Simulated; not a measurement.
# Gate voltage at the highest density: 2H-MoTe2 bilayer, 2H (AA')

A layer charged from two gates alike needs a voltage that grows with the carrier density; the slope is e over the total capacitance.

Set-up. Plane waves with PAW datasets (the program's set soft_1), PBE-D3(BJ); isolated slab, charged sheets 5 Å from the outer atoms behind model barriers, atoms held, Fermi-Dirac smearing of 0.02585 eV. The voltage is that of the gates (their mean) against the layer's Fermi level, from the uncharged case, which has a gap of 0.83 eV.

```tsv
run	added electrons (10¹³ per cm²)	gate voltage (V)
run 1	1.00	0.72
run 2	3.00	1.41
run 3	6.00	2.42
run 4	10.00	?
```

**Question.** What value belongs in the row marked “?”, and how far can the other rows tell?

A least-squares line through the 3 rows shown has slope 0.3397 and intercept 0.3843; no row lies more than 0.01 V off it. The capacitance is 1.602/0.3397 = 4.72 µF/cm², against 3.54 µF/cm² for plates 5 Å apart in vacuum on both sides; it is the larger, as where the added charge has its centre outside the outer atoms (not examined here). The intercept is mostly the shift of the Fermi level from inside the gap to the band edge. At 10.00 it gives 0.3397 × 10.00 + 0.3843 = 3.78 V, beyond the rows fitted. Rounding and scatter of the rows alone allow about ±0.018 V there.

The run itself gives 3.73 V: a miss of −0.05 V, or 1.3 % of the value. The capacitance rises a little towards the highest density.

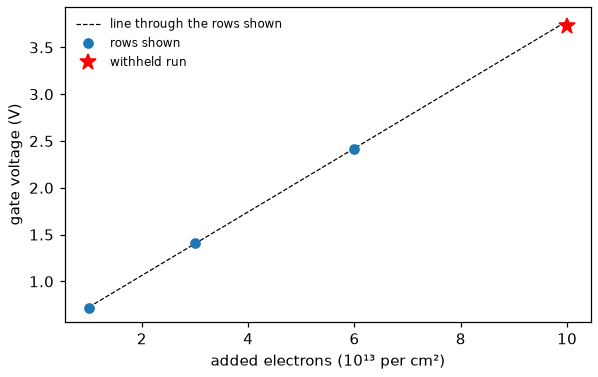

The fit and the withheld run.

Caveats: The gates are model sheets, not atoms, and low densities sample few k-points. Spin-orbit coupling is left out, which changes the bands of elements this heavy.

Wall times in the study that this comes from, which may hold more runs than are used here (PBE-D3(BJ), Te2Mo, 6 atoms, cutoff 420 eV), all on 4 threads of Arm Neoverse V1, shared host:

| run | charge | k-mesh | wall time |
| --- | --- | --- | --- |
| cell relaxation | 0 | 12×12×1 | 80 s |
| SCF, bands and DOS | 0 | 48×48×1 | 6.7 min |
| SCF | -0.010612 | 48×48×1 | 5.8 min |
| SCF | -0.031834 | 48×48×1 | 6 min |
| SCF | -0.063668 | 48×48×1 | 5.5 min |
| SCF | -0.106112 | 48×48×1 | 5.6 min |
| SCF | +0.010612 | 48×48×1 | 6.1 min |
| SCF | +0.031834 | 48×48×1 | 6 min |
| SCF, bands and DOS | +0.063668 | 48×48×1 | 6.5 min |
| SCF, bands and DOS | +0.106112 | 48×48×1 | 6.7 min |

[Logs are printed without paths, hosts, clocks, repeated set-up lines and the standing remarks that a program may print on its own settings, such as how far it seeks lower states.]
